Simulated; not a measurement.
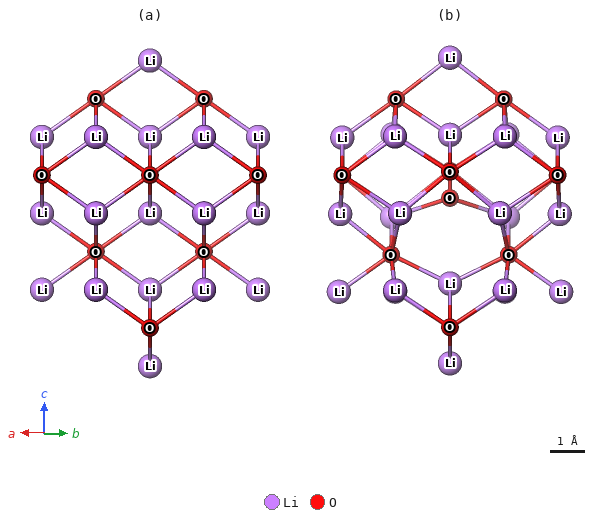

Left: perfect Li$_{2}$O. Right: the same region with one point defect, after relaxing the atoms in a supercell of 96 sites. Style: ball-and-stick. Shown: the atoms within 4.6 Å of one point, in a slice 4.2 Å thick across the line of sight, along [110].

Method: DFT, PBEsol, PAW, plane waves. (plane-wave cutoff 420 eV; k-point mesh 1 × 1 × 1; mesh shifted by (0.25, 0.25, 0.25); collinear spin) Fermi-Dirac smearing of 0.01 eV. A uniform background neutralises the charged cell. The axes drawn are those of the host's conventional cell.

> What kind of defect was made?

A lithium atom is replaced by oxygen.

The charge state of the cell is +1.

> How does the lattice respond?

In the host the Li atom has 4 O at 1.98 Å, 6 Li at 2.29 Å; the O atom ends with 1 O at 1.38 Å. Of the host's atoms, a lithium atom moves furthest from its site, by 0.21 Å. The O atom itself moves 0.80 Å from where it was put. The cell's net moment is 2.00 μB.

Limits of the set-up: the cell is charged, on a uniform background, and energies carry no finite-size correction.

Run time: the PBEsol relaxation behind this (96 atoms in its input) needed 11 s of wall time on one NVIDIA GB200 GPU, with 8 threads of Arm Neoverse V2. The machine was shared, and the program was a development build.
